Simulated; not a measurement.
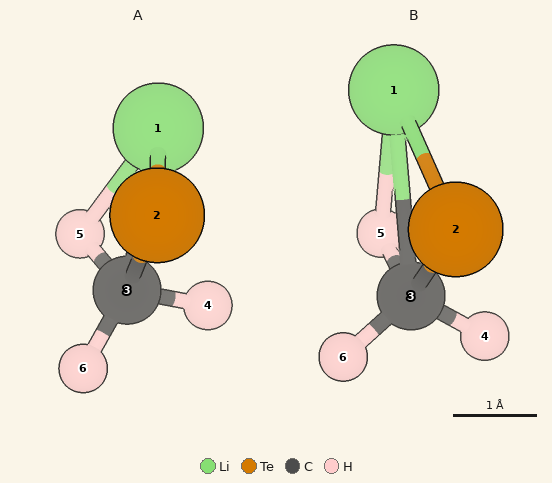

Two geometries of CH₃LiTe, drawn at one scale. One is the start of a relaxation, the other its converged end. Style: ball-and-stick. Shown from a free direction.

These are results of RKS PBE-D4/def2-SVP, not measurements. Settings: force threshold 0.03 eV/Å; at most 250 steps.

Q: Which one is relaxed?

A: Structure B is the relaxed one. The energy falls by 198.7 kJ/mol in 7 geometry steps. Largest force component: 6.2 eV/Å at the start, 0.019 eV/Å at the end. The largest move after the best rigid fit is that of Li1, 0.67 Å. Largest moves by element: Li 0.67 Å, H 0.37 Å, Te 0.33 Å, C 0.12 Å. Among the contacts that change: Li1–Te2 1.854 → 2.429 Å, Li1–C3 2.030 → 2.526 Å, Li1–H5 1.898 → 2.094 Å, Te2–C3 2.170 → 2.236 Å. Among the angles between lasting bonds that change: Li1–C3–H4 94.6° → 124.4°, Li1–C3–H6 154.6° → 125.1°, Te2–Li1–C3 67.7° → 53.6°. Among other motions, torsion angles change about Te2–C3 by about 35°.

The run behind this (6 atoms in its input) needed 10 s on 2 threads of Arm Neoverse V2. The command was `dft run in.yaml --threads 2 --pin off --events-out ev --progress --plain --max-ram 4352MiB`. The host was shared, so the time is rough. The program was a development build.
